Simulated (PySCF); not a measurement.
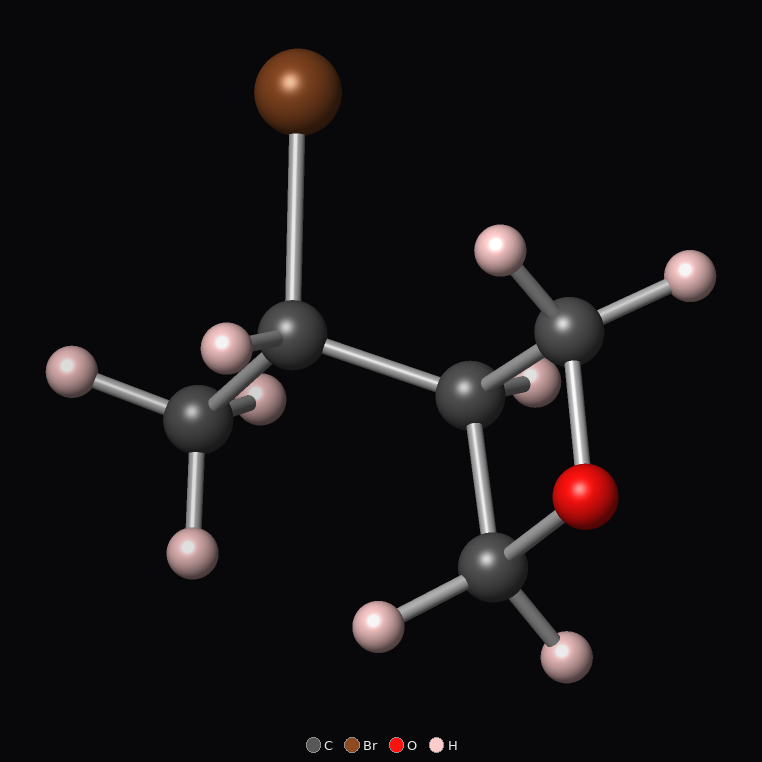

The picture shows a molecular structure as a ball-and-stick model. Every bond is drawn as one stick, whatever its order.

Computed geometry: GFN2-xTB optimisation. No frequency run is at hand to confirm it as a minimum.

> Give the formula.

C5H9BrO, 16 atoms: 5 carbon, 9 hydrogen, 1 bromine and 1 oxygen.

> What is the point group of this geometry?

C1.

The parts below concern this one geometry. Atoms keep their numbers from picture to picture.

**Electronic properties**

No frequency run is at hand to confirm it as a minimum. Method: PBE0/def2-SVPD, gas phase (PySCF 2.14.0). Excitations: vertical, linear response.

> Estimate the lowest vertical singlet excitation.

6.06 eV.

> Estimate the mean static polarisability.

83.7 bohr³.

> Estimate the HOMO energy (Kohn–Sham orbital).

−7.47 eV.

> What is the LUMO energy (Kohn–Sham orbital)?

−0.34 eV.

**Bond orders**

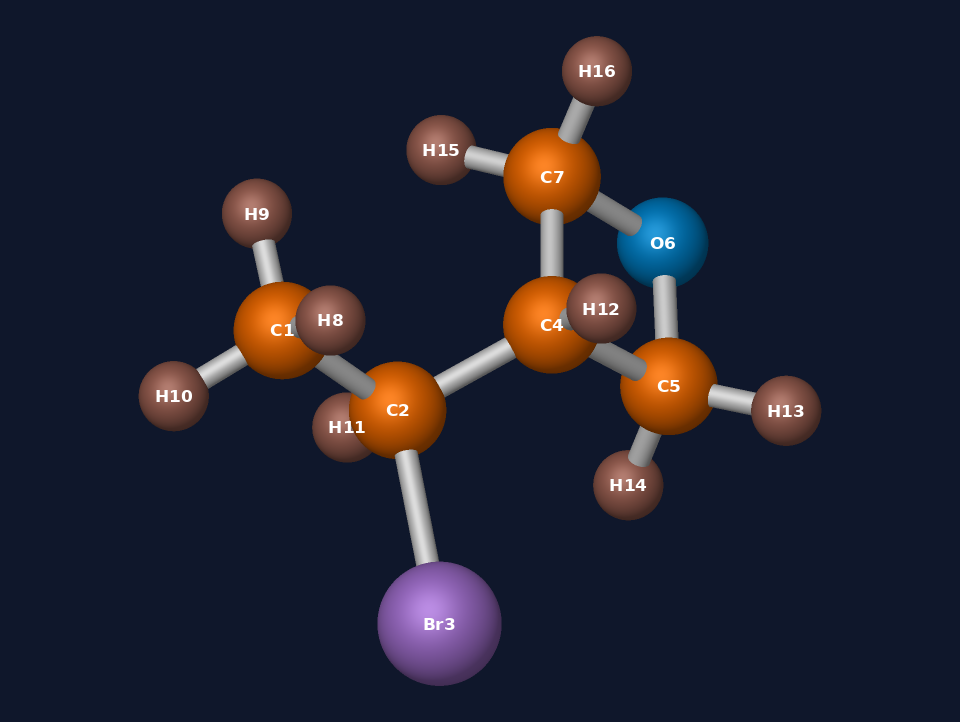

Every bond is drawn as one stick. No frequency run is at hand to confirm it as a minimum. Computed with PBE0/pcSseg-1 (PySCF 2.14.0).

List the Mayer bond orders of C1–C2, C2–Br3, C2–C4, C4–C5, C4–C7, C5–O6, O6–C7 (bonds between heavy atoms, one of each equivalent set).

```tsv
bond	Mayer order	length (Å)
C1–C2	1.01	1.516
C2–Br3	1.00	1.977
C2–C4	0.92	1.513
C4–C5	1.01	1.534
C4–C7	0.99	1.537
C5–O6	0.93	1.429
O6–C7	0.94	1.426
```

**Charges**

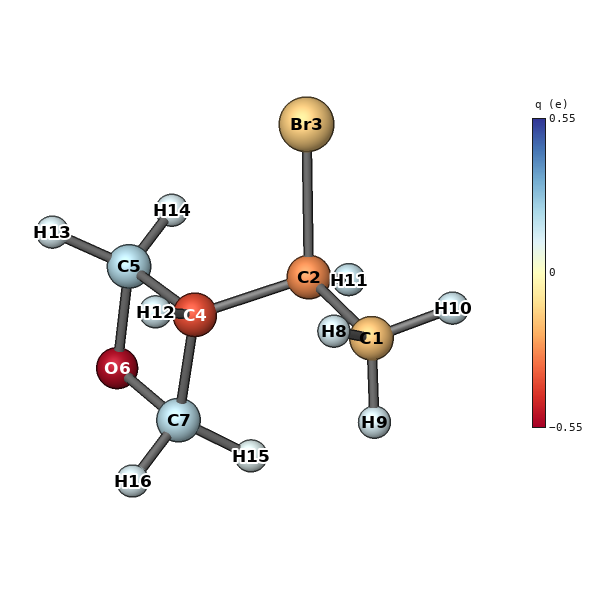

Atoms are coloured by their Mulliken charges. No frequency run is at hand to confirm it as a minimum. Method: PBE0/pcSseg-1, gas phase (PySCF 2.14.0).

> Which atom carries the highest charge (most positive or least negative)?

C5 (0.20 e).

> And the lowest?

O6 (−0.51 e).

List the Mulliken charges.

```json
{"atom": "C1", "value (e)": "−0.17"}
{"atom": "C2", "value (e)": "−0.27"}
{"atom": "Br3", "value (e)": "−0.15"}
{"atom": "C4", "value (e)": "−0.39"}
{"atom": "C5", "value (e)": "0.20"}
{"atom": "O6", "value (e)": "−0.51"}
{"atom": "C7", "value (e)": "0.18"}
{"atom": "H8", "value (e)": "0.12"}
{"atom": "H9", "value (e)": "0.12"}
{"atom": "H10", "value (e)": "0.14"}
{"atom": "H11", "value (e)": "0.15"}
{"atom": "H12", "value (e)": "0.13"}
{"atom": "H13", "value (e)": "0.11"}
{"atom": "H14", "value (e)": "0.11"}
{"atom": "H15", "value (e)": "0.10"}
{"atom": "H16", "value (e)": "0.11"}
```

**NMR shielding**

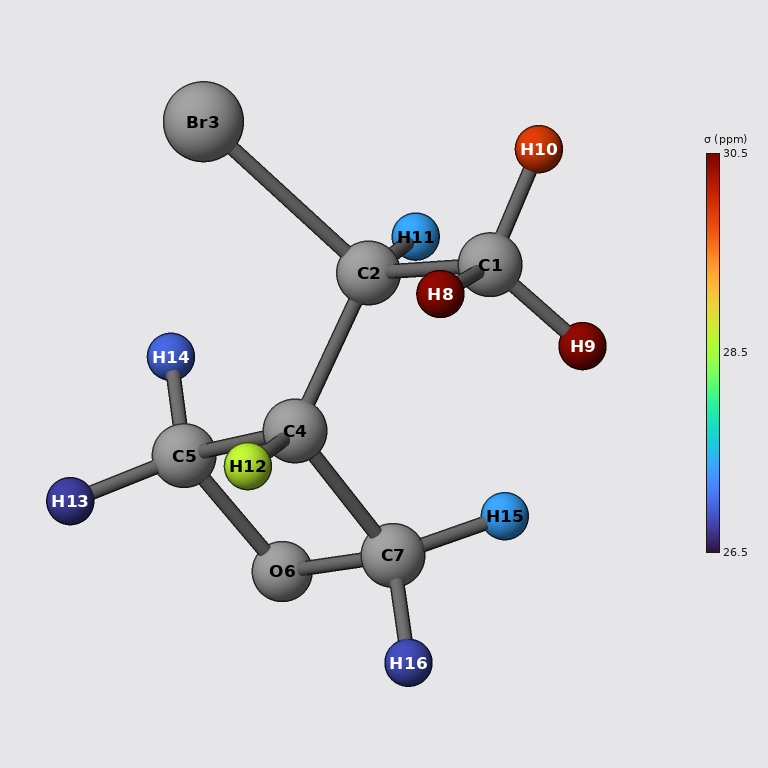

Atoms are coloured by their isotropic NMR shieldings (H only, the others grey). No frequency run is at hand to confirm it as a minimum. Properties computed with GIAO PBE0/pcSseg-1 NMR shielding, non-relativistic, gas phase (PySCF 2.14.0).

List the isotropic NMR shieldings of the H atoms.

```csv
atom,σ (ppm)
H8,30.40
H9,30.39
H10,29.90
H11,27.36
H12,28.66
H13,26.76
H14,26.98
H15,27.35
H16,26.84
```

Mulliken values depend strongly on the basis set and can even reverse the polarity of a bond. The geometry is semi-empirical. Around Br such bond lengths and angles can be off by a tenth of an ångström or more and by several degrees, and values that hang on the shape move with them.

Wall times with 16 atoms in the input: PBE0/pcSseg-1 NMR shielding, 38 s; TDDFT PBE0/def2-SVPD, 52 s. They ran on one thread of Intel Xeon Platinum 8259CL. The times give a sense of scale, and aren't a controlled comparison. The hosts were shared with other jobs.
